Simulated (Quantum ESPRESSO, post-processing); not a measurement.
# 1T-ZrS2, 1 layer: a series in the share of short-range exact exchange, part 2 of 2

What law, if any, do the results for 1T-ZrS2, 1 layer follow against the share of short-range exact exchange?

Quantum ESPRESSO 7.5; plane-wave DFT, PBE, SG15 norm-conserving pseudopotentials.

So far. Step 2 (Variable-cell relaxation of the reference):  The last row is no step: it is a fresh SCF in the final cell with a new plane-wave basis, -0 meV from the row before.

**3. SCF with pw.x, 0**

The self-consistent run of this member.

Level of this step: plane-wave DFT, PBE, SG15 norm-conserving pseudopotentials (Quantum ESPRESSO 7.5).

File m0.scf.in:

```
&control
  prefix = 'm0.scf'
  outdir = './out'
  pseudo_dir = './pseudo'
  calculation = 'scf'
  tprnfor = .true.
/
&system
  ibrav = 0
  nat = 3
  ntyp = 2
  ecutwfc = 60
  ecutrho = 240
  occupations = 'fixed'
  nbnd = 15
/
&electrons
  conv_thr = 1e-08
  mixing_beta = 0.6
  electron_maxstep = 120
/
ATOMIC_SPECIES
  S   32.0600  S_ONCV_PBE-1.2.upf
  Zr  91.2240  Zr_ONCV_PBE-1.2.upf
CELL_PARAMETERS angstrom
  3.68422811400000 0.00000000000000 0.00000000000000
  -1.84211405700000 3.19063514000000 0.00000000000000
  0.00000000000000 0.00000000000000 18.15080413000000
ATOMIC_POSITIONS crystal
  S   0.666666666700 0.333333333300 0.420246605100
  Zr  0.000000000000 0.000000000000 0.500000000000
  S   0.333333333300 0.666666666700 0.579753394900
K_POINTS automatic
  9 9 1 0 0 0
```

Started as:

```console
$ OMP_NUM_THREADS=1 mpirun -n 4 pw.x -nk 4 -in m0.scf.in > m0.scf.out
```

The log of the run:

```text
[banner, memory and clock lines left out]
Program PWSCF v.7.5 starts
[citation notice left out]

[...]
Message from routine setup:
[...]
bravais-lattice index     =            0
     lattice parameter (alat)  =       6.9622  a.u.
     unit-cell volume          =    1439.8463 (a.u.)^3
     number of atoms/cell      =            3
     number of atomic types    =            2
     number of electrons       =        24.00
     number of Kohn-Sham states=           15
     kinetic-energy cutoff     =      60.0000  Ry
     charge density cutoff     =     240.0000  Ry
     scf convergence threshold =      1.0E-08
     mixing beta               =       0.6000
     number of iterations used =            8  plain     mixing
     Exchange-correlation= PBE
                           (   1   4   3   4   0   0   0)

[...]
PseudoPot. # 1 for S  read from file:
     ./pseudo/S_ONCV_PBE-1.2.upf
     Pseudo is Norm-conserving, Zval =  6.0
     Generated using ONCVPSP code by D. R. Hamann
     Using radial grid of  602 points,  4 beta functions with:
                l(1) =   0
                l(2) =   0
                l(3) =   1
                l(4) =   1

     PseudoPot. # 2 for Zr read from file:
     ./pseudo/Zr_ONCV_PBE-1.2.upf
     Pseudo is Norm-conserving, Zval = 12.0
     Generated using ONCVPSP code by D. R. Hamann
     Using radial grid of  602 points,  6 beta functions with:
                l(1) =   0
                l(2) =   0
                l(3) =   1
                l(4) =   1
                l(5) =   2
                l(6) =   2

     atomic species   valence    mass     pseudopotential
     S                 6.00    32.06000     S ( 1.00)
     Zr               12.00    91.22400     Zr( 1.00)

     12 Sym. Ops., with inversion, found

[...]
number of k points=    12
[...]
Dense  grid:    90397 G-vectors     FFT dimensions: (  36,  36, 180)

     Initial potential from superposition of free atoms

     starting charge      23.8267, renormalised to      24.0000

     negative rho (up, down):  2.489E-04 0.000E+00
     Starting wfcs are random

     per-process dynamical memory:    62.9 Mb

     Self-consistent Calculation

     iteration #  1     ecut=    60.00 Ry     beta= 0.60
     Davidson diagonalization with overlap
     ethr =  1.00E-02,  avg # of iterations = 13.1

     total energy              =    -135.96481073 Ry
     estimated scf accuracy    <       0.29643355 Ry

     iteration #  2     ecut=    60.00 Ry     beta= 0.60
[...]
total energy              =    -135.99161953 Ry
     estimated scf accuracy    <       0.62740448 Ry

     iteration #  3     ecut=    60.00 Ry     beta= 0.60
[...]
total energy              =    -136.12170949 Ry
     estimated scf accuracy    <       0.01668865 Ry

     iteration #  4     ecut=    60.00 Ry     beta= 0.60
[...]
total energy              =    -136.12347295 Ry
     estimated scf accuracy    <       0.00325226 Ry

     iteration #  5     ecut=    60.00 Ry     beta= 0.60
[...]
total energy              =    -136.12413654 Ry
     estimated scf accuracy    <       0.00020254 Ry

     iteration #  6     ecut=    60.00 Ry     beta= 0.60
[...]
total energy              =    -136.12420411 Ry
     estimated scf accuracy    <       0.00000621 Ry

     iteration #  7     ecut=    60.00 Ry     beta= 0.60
[...]
total energy              =    -136.12420748 Ry
     estimated scf accuracy    <       0.00000012 Ry

     iteration #  8     ecut=    60.00 Ry     beta= 0.60
[...]
total energy              =    -136.12420750 Ry
     estimated scf accuracy    <       0.00000011 Ry

     iteration #  9     ecut=    60.00 Ry     beta= 0.60
[...]
total energy              =    -136.12420754 Ry
     estimated scf accuracy    <       0.00000003 Ry

     iteration # 10     ecut=    60.00 Ry     beta= 0.60
[...]
End of self-consistent calculation

          k = 0.0000 0.0000 0.0000 ( 11347 PWs)   bands (ev):

   -51.0978 -29.1530 -29.0052 -29.0052 -14.5433 -13.3970  -5.8449  -4.7958
    -4.7958  -2.9738  -2.1896  -2.1896  -0.4969  -0.4969   0.4488

          k = 0.0000 0.1283 0.0000 ( 11323 PWs)   bands (ev):

   -51.0957 -29.1467 -29.0350 -29.0116 -14.4218 -13.4165  -5.6938  -5.0199
    -4.7224  -2.9358  -2.7163  -2.5063  -0.4186  -0.1044   0.6175

[...]
highest occupied, lowest unoccupied level (ev):    -2.1896   -0.9660

!    total energy              =    -136.12420754 Ry
     estimated scf accuracy    <          7.9E-09 Ry

     The total energy is the sum of the following terms:
     one-electron contribution =    -624.66842487 Ry
     hartree contribution      =     311.78131020 Ry
     xc contribution           =     -20.81608758 Ry
     ewald contribution        =     197.57899471 Ry

     convergence has been achieved in  10 iterations

     Forces acting on atoms (cartesian axes, Ry/au):

     atom    1 type  1   force =     0.00000000    0.00000000   -0.00104596
     atom    2 type  2   force =     0.00000000    0.00000000    0.00000000
     atom    3 type  1   force =     0.00000000    0.00000000    0.00104596

     Total force =     0.001479     Total SCF correction =     0.000258
     SCF correction compared to forces is large: reduce conv_thr to get better values

[...]
```

Run time: 12 s. Hardware: 4 MPI ranks of Arm Neoverse V1, shared host; peak memory 0.43 GiB; 49 s of CPU time.

This step gave:

* free energy: -1852.0642 eV
* valence top, on the run's zero: -2.190 eV
* conduction bottom, on the run's zero: -0.9660 eV
* gap by band count: 1.224 eV

**4. Electrostatic potential, 0**

plot_num = 11 writes the bare and Hartree potential, from which vacuum levels or, in a crystal, the mean potential are read.

File m0.pot.in:

```
&inputpp
  prefix = 'm0.scf'
  outdir = './out'
  filplot = 'm0.pot.dat'
  plot_num = 11
/
```

Started as:

```console
$ OMP_NUM_THREADS=1 mpirun -n 4 pp.x -in m0.pot.in > m0.pot.out
```

The log of the run:

```text
[banner, memory and clock lines left out]
Program POST-PROC v.7.5 starts

          URL

     ./out/m0.scf.save/

     IMPORTANT: XC functional enforced from input :
     Exchange-correlation= PBE
                           (   1   4   3   4   0   0   0)
     Any further DFT definition will be discarded
     Please, verify this is what you really want

     Calling punch_plot, plot_num =  11
     Writing data to file  m0.pot.dat
     Message from routine chdens:
     namelist plot not found or invalid, exiting
```

Elapsed: 0.74 s, on 4 MPI ranks; peak memory 0.09 GiB; 2.7 s of CPU time.

Read from the output:

* potential in the middle of the vacuum, over the valence top: 6.468 eV

Electrostatic potential energy of an electron; zero at the highest filled level of the SCF mesh. Potential energy, planar mean against z:

```tsv
z (Å)	potential energy, planar mean (eV)
0	6.47
1	6.47
2	6.47
3	6.47
4	6.47
5	6.46
6	6.24
7	1.17
8	-7.90
9	-19.5
10	-5.73
11	-1.66
12	6.10
13	6.45
14	6.47
15	6.47
16	6.47
17	6.47
18	6.47
```

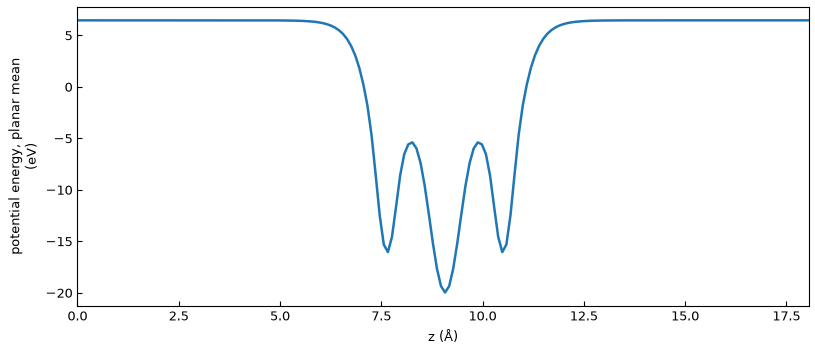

Potential energy, planar mean, plotted against z.

**5. Ground state, 0.1**

Level of this step: plane-wave DFT, screened hybrid with 0.1 exact exchange, SG15 norm-conserving pseudopotentials (Quantum ESPRESSO 7.5). input_dft overrides the functional of the files.

m1.scf.in is the input of step 3 with these lines changed:

```diff
@@ -1,3 +1,3 @@
 &control
-  prefix = 'm0.scf'
+  prefix = 'm1.scf'
   outdir = './out'
@@ -15,2 +15,8 @@
   nbnd = 15
+  input_dft = 'hse'
+  exx_fraction = 0.1
+  nqx1 = 3
+  nqx2 = 3
+  nqx3 = 1
+  ecutfock = 60
 /
```

Started as:

```console
$ OMP_NUM_THREADS=1 mpirun -n 4 pw.x -nk 4 -in m1.scf.in > m1.scf.out
```

The log of the run:

```text
[banner, memory and clock lines left out]
Program PWSCF v.7.5 starts
[...]
Message from routine setup:
[...]
number of electrons       =        24.00
     number of Kohn-Sham states=           15
     kinetic-energy cutoff     =      60.0000  Ry
     charge density cutoff     =     240.0000  Ry
[...]
number of k points=    12
[...]
Dense  grid:    90397 G-vectors     FFT dimensions: (  36,  36, 180)
[...]
negative rho (up, down):  2.489E-04 0.000E+00
     Starting wfcs are random
[...]
estimated scf accuracy    <       0.29643355 Ry
[...]
estimated scf accuracy    <       0.62740448 Ry
[...]
estimated scf accuracy    <       0.01668865 Ry
[...]
estimated scf accuracy    <       0.00325226 Ry
[...]
estimated scf accuracy    <       0.00020254 Ry
[...]
estimated scf accuracy    <       0.00000621 Ry
[...]
estimated scf accuracy    <       0.00000012 Ry
[...]
estimated scf accuracy    <       0.00000011 Ry
[...]
estimated scf accuracy    <       0.00000003 Ry
[...]
highest occupied, lowest unoccupied level (ev):    -2.1896   -0.9660
!    total energy              =    -136.12420754 Ry
     estimated scf accuracy    <          7.9E-09 Ry
     convergence has been achieved in  10 iterations
[...]
estimated scf accuracy    <       0.00256366 Ry
[...]
estimated scf accuracy    <       0.00449398 Ry
[...]
estimated scf accuracy    <       0.00003745 Ry
[...]
estimated scf accuracy    <       0.00001992 Ry
[...]
estimated scf accuracy    <       0.00000013 Ry
[...]
estimated scf accuracy    <       0.00000004 Ry
[...]
estimated scf accuracy    <       0.00000002 Ry
[...]
highest occupied, lowest unoccupied level (ev):    -2.4473   -0.8786
!    total energy              =    -136.12097171 Ry
     estimated scf accuracy    <          3.1E-10 Ry
     convergence has been achieved in   8 iterations
[...]
estimated scf accuracy    <       0.00000514 Ry
[...]
estimated scf accuracy    <       0.00000724 Ry
[...]
estimated scf accuracy    <       0.00000008 Ry
[...]
estimated scf accuracy    <       0.00000004 Ry
[...]
highest occupied, lowest unoccupied level (ev):    -2.4506   -0.8775
!    total energy              =    -136.12103362 Ry
     estimated scf accuracy    <          2.2E-10 Ry
     convergence has been achieved in   5 iterations
[...]
estimated scf accuracy    <       0.00000002 Ry
[...]
estimated scf accuracy    <       0.00000003 Ry
[...]
highest occupied, lowest unoccupied level (ev):    -2.4506   -0.8773
!    total energy              =    -136.12103392 Ry
     estimated scf accuracy    <          2.6E-10 Ry
     convergence has been achieved in   3 iterations
[...]
!!   total energy              =    -136.12103392 Ry
[...]
Total force =     0.003490     Total SCF correction =     0.000021
[...]
```

The job ended after 53 s (4 MPI ranks; peak memory 3 GiB).

Numbers from this step:

| Property | Result |
| --- | --- |
| free energy | -1852.0210 eV |
| valence top, on the run's zero | -2.451 eV |
| conduction bottom, on the run's zero | -0.8773 eV |
| gap by band count | 1.573 eV |

**6. Self-consistent run, 0.3**

Level of this step: plane-wave DFT, screened hybrid with 0.3 exact exchange, SG15 norm-conserving pseudopotentials (Quantum ESPRESSO 7.5). input_dft overrides the functional of the files.

m5.scf.in is the input of step 5 with these lines changed:

```diff
@@ -1,3 +1,3 @@
 &control
-  prefix = 'm1.scf'
+  prefix = 'm5.scf'
   outdir = './out'
@@ -16,3 +16,3 @@
   input_dft = 'hse'
-  exx_fraction = 0.1
+  exx_fraction = 0.3
   nqx1 = 3
```

Started as:

```console
$ OMP_NUM_THREADS=1 mpirun -n 4 pw.x -nk 4 -in m5.scf.in > m5.scf.out
```

The log of the run:

```text
[banner, memory and clock lines left out]
Program PWSCF v.7.5 starts
[...]
Message from routine setup:
[...]
number of electrons       =        24.00
     number of Kohn-Sham states=           15
     kinetic-energy cutoff     =      60.0000  Ry
     charge density cutoff     =     240.0000  Ry
[...]
number of k points=    12
[...]
Dense  grid:    90397 G-vectors     FFT dimensions: (  36,  36, 180)
[...]
negative rho (up, down):  2.489E-04 0.000E+00
     Starting wfcs are random
[...]
estimated scf accuracy    <       0.29643355 Ry
[...]
estimated scf accuracy    <       0.62740448 Ry
[...]
estimated scf accuracy    <       0.01668865 Ry
[...]
estimated scf accuracy    <       0.00325226 Ry
[...]
estimated scf accuracy    <       0.00020254 Ry
[...]
estimated scf accuracy    <       0.00000621 Ry
[...]
estimated scf accuracy    <       0.00000012 Ry
[...]
estimated scf accuracy    <       0.00000011 Ry
[...]
estimated scf accuracy    <       0.00000003 Ry
[...]
highest occupied, lowest unoccupied level (ev):    -2.1896   -0.9660
!    total energy              =    -136.12420754 Ry
     estimated scf accuracy    <          7.9E-09 Ry
     convergence has been achieved in  10 iterations
[...]
estimated scf accuracy    <       0.01312223 Ry
[...]
estimated scf accuracy    <       0.01326423 Ry
[...]
estimated scf accuracy    <       0.00006857 Ry
[...]
estimated scf accuracy    <       0.00004761 Ry
[...]
estimated scf accuracy    <       0.00000022 Ry
[...]
estimated scf accuracy    <       0.00000009 Ry
[...]
estimated scf accuracy    <       0.00000001 Ry
[...]
highest occupied, lowest unoccupied level (ev):    -2.9659   -0.6834
!    total energy              =    -136.11980151 Ry
     estimated scf accuracy    <          1.6E-09 Ry
     convergence has been achieved in   8 iterations
[...]
estimated scf accuracy    <       0.00017459 Ry
[...]
estimated scf accuracy    <       0.00013145 Ry
[...]
estimated scf accuracy    <       0.00000202 Ry
[...]
estimated scf accuracy    <       0.00000039 Ry
[...]
highest occupied, lowest unoccupied level (ev):    -2.9933   -0.6727
!    total energy              =    -136.12116752 Ry
     estimated scf accuracy    <          4.7E-09 Ry
     convergence has been achieved in   5 iterations
[...]
estimated scf accuracy    <       0.00000502 Ry
[...]
estimated scf accuracy    <       0.00000333 Ry
[...]
estimated scf accuracy    <       0.00000008 Ry
[...]
estimated scf accuracy    <       0.00000001 Ry
[...]
highest occupied, lowest unoccupied level (ev):    -2.9960   -0.6711
!    total energy              =    -136.12121030 Ry
     estimated scf accuracy    <          1.5E-10 Ry
     convergence has been achieved in   5 iterations
[...]
estimated scf accuracy    <       0.00000020 Ry
[...]
estimated scf accuracy    <       0.00000013 Ry
[...]
highest occupied, lowest unoccupied level (ev):    -2.9963   -0.6709
!    total energy              =    -136.12121209 Ry
     estimated scf accuracy    <          3.1E-09 Ry
     convergence has been achieved in   3 iterations
[...]
highest occupied, lowest unoccupied level (ev):    -2.9969   -0.6712
!    total energy              =    -136.12121218 Ry
     estimated scf accuracy    <          9.1E-09 Ry
     convergence has been achieved in   1 iterations
[...]
!!   total energy              =    -136.12121219 Ry
[...]
Total force =     0.012835     Total SCF correction =     0.000135
[...]
```

Wall time 72 s (4 MPI ranks); peak memory 3 GiB; 4.8 min of CPU time.

Read from the output:

```
free energy                          : -1852.0234 eV
valence top, on the run's zero       : -2.997 eV
conduction bottom, on the run's zero : -0.6712 eV
gap by band count                    : 2.326 eV
```

**7. Ground state, 0.4**

Level of this step: plane-wave DFT, screened hybrid with 0.4 exact exchange, SG15 norm-conserving pseudopotentials (Quantum ESPRESSO 7.5). input_dft overrides the functional of the files.

m6.scf.in is the input of step 6 with these lines changed:

```diff
@@ -1,3 +1,3 @@
 &control
-  prefix = 'm5.scf'
+  prefix = 'm6.scf'
   outdir = './out'
@@ -16,3 +16,3 @@
   input_dft = 'hse'
-  exx_fraction = 0.3
+  exx_fraction = 0.4
   nqx1 = 3
```

Started as:

```console
$ OMP_NUM_THREADS=1 mpirun -n 4 pw.x -nk 4 -in m6.scf.in > m6.scf.out
```

The log of the run:

```text
[banner, memory and clock lines left out]
Program PWSCF v.7.5 starts
[...]
Message from routine setup:
[...]
number of electrons       =        24.00
     number of Kohn-Sham states=           15
     kinetic-energy cutoff     =      60.0000  Ry
     charge density cutoff     =     240.0000  Ry
[...]
number of k points=    12
[...]
Dense  grid:    90397 G-vectors     FFT dimensions: (  36,  36, 180)
[...]
negative rho (up, down):  2.489E-04 0.000E+00
     Starting wfcs are random
[...]
estimated scf accuracy    <       0.29643355 Ry
[...]
estimated scf accuracy    <       0.62740448 Ry
[...]
estimated scf accuracy    <       0.01668865 Ry
[...]
estimated scf accuracy    <       0.00325226 Ry
[...]
estimated scf accuracy    <       0.00020254 Ry
[...]
estimated scf accuracy    <       0.00000621 Ry
[...]
estimated scf accuracy    <       0.00000012 Ry
[...]
estimated scf accuracy    <       0.00000011 Ry
[...]
estimated scf accuracy    <       0.00000003 Ry
[...]
highest occupied, lowest unoccupied level (ev):    -2.1896   -0.9660
!    total energy              =    -136.12420754 Ry
     estimated scf accuracy    <          7.9E-09 Ry
     convergence has been achieved in  10 iterations
[...]
estimated scf accuracy    <       0.01844640 Ry
[...]
estimated scf accuracy    <       0.01437538 Ry
[...]
estimated scf accuracy    <       0.00007735 Ry
[...]
estimated scf accuracy    <       0.00003812 Ry
[...]
estimated scf accuracy    <       0.00000024 Ry
[...]
estimated scf accuracy    <       0.00000006 Ry
[...]
highest occupied, lowest unoccupied level (ev):    -3.2260   -0.5778
!    total energy              =    -136.12128682 Ry
     estimated scf accuracy    <          3.1E-09 Ry
     convergence has been achieved in   7 iterations
[...]
estimated scf accuracy    <       0.00038291 Ry
[...]
estimated scf accuracy    <       0.00021852 Ry
[...]
estimated scf accuracy    <       0.00000416 Ry
[...]
estimated scf accuracy    <       0.00000049 Ry
[...]
highest occupied, lowest unoccupied level (ev):    -3.2726   -0.5579
!    total energy              =    -136.12422039 Ry
     estimated scf accuracy    <          6.6E-09 Ry
     convergence has been achieved in   5 iterations
[...]
estimated scf accuracy    <       0.00001620 Ry
[...]
estimated scf accuracy    <       0.00000758 Ry
[...]
estimated scf accuracy    <       0.00000026 Ry
[...]
estimated scf accuracy    <       0.00000002 Ry
[...]
highest occupied, lowest unoccupied level (ev):    -3.2787   -0.5547
!    total energy              =    -136.12436057 Ry
     estimated scf accuracy    <          6.8E-10 Ry
     convergence has been achieved in   5 iterations
[...]
estimated scf accuracy    <       0.00000097 Ry
[...]
estimated scf accuracy    <       0.00000044 Ry
[...]
estimated scf accuracy    <       0.00000002 Ry
[...]
highest occupied, lowest unoccupied level (ev):    -3.2799   -0.5547
!    total energy              =    -136.12436942 Ry
     estimated scf accuracy    <          9.8E-10 Ry
     convergence has been achieved in   4 iterations
[...]
estimated scf accuracy    <       0.00000007 Ry
[...]
estimated scf accuracy    <       0.00000003 Ry
[...]
highest occupied, lowest unoccupied level (ev):    -3.2800   -0.5548
!    total energy              =    -136.12437011 Ry
     estimated scf accuracy    <          1.2E-09 Ry
     convergence has been achieved in   3 iterations
[...]
highest occupied, lowest unoccupied level (ev):    -3.2804   -0.5551
!    total energy              =    -136.12437017 Ry
     estimated scf accuracy    <          4.5E-09 Ry
     convergence has been achieved in   1 iterations
[...]
!!   total energy              =    -136.12437018 Ry
[...]
Total force =     0.017254     Total SCF correction =     0.000083
[...]
```

The job ended after 80 s (4 MPI ranks; peak memory 3 GiB).

This step gave:

```
free energy                          : -1852.0664 eV
valence top, on the run's zero       : -3.280 eV
conduction bottom, on the run's zero : -0.5551 eV
gap by band count                    : 2.725 eV
```

**8. The series side by side**

The series in one table:

```tsv
the share of short-range exact exchange (0.25 is HSE06, 0 is PBE)	gap on the mesh (eV)	vacuum level over the valence top (eV)
0	1.224	6.468
0.1	1.573	6.745
0.15	1.755	6.886
0.2	1.941	7.029
0.25	2.131	7.174
0.3	2.326	7.321
0.4	2.725	7.618
```

**9. A check by hand**

A line through all members has gap = 1.202 + 3.756 α eV and misses single members by up to 0.021 eV; a gap of 1.72 eV, 0.5 above the first member's, would need α = (1.72 − 1.202)/3.756 = 0.14.

**10. Outcome**

| Property | Result |
| --- | --- |
| gap at a share of 0.25 (HSE06) | 2.13 eV |
| gap on the mesh, at 0 and at 0.4 | 1.22, 2.73 eV |
| vacuum level over the valence top, at 0 and at 0.4 | 6.47, 7.62 eV |

What this shows: The series holds 7 members; gap at a share of 0.25 (HSE06): 2.13 eV. From 0 to 0.4 the gap on the mesh rises from 1.22 to 2.73 eV. From 0 to 0.4 the vacuum level over the valence top rises from 6.47 to 7.62 eV. The valence top sinks by 2.88 eV and the gap opens by 3.76 eV per unit share, so the valence top carries 77 % of the opening. Gaps are those of the mesh; no spin-orbit coupling; the q mesh was not tested; the geometry stays that of PBE.

[Logs are printed without paths, hosts, clocks, repeated set-up lines and the standing remarks that a program may print on its own settings, such as how far it seeks lower states.]

[Hosts, paths, dates, database ids (printed as entryN), source tags and the programs' standing remarks are cut or masked in the printed files.]

[Maps of the electrostatic potential energy from the unnamed code leave out the sawtooth potential of an applied field or a dipole correction, so their vacuum need not be flat; planar profiles and work functions include it.]
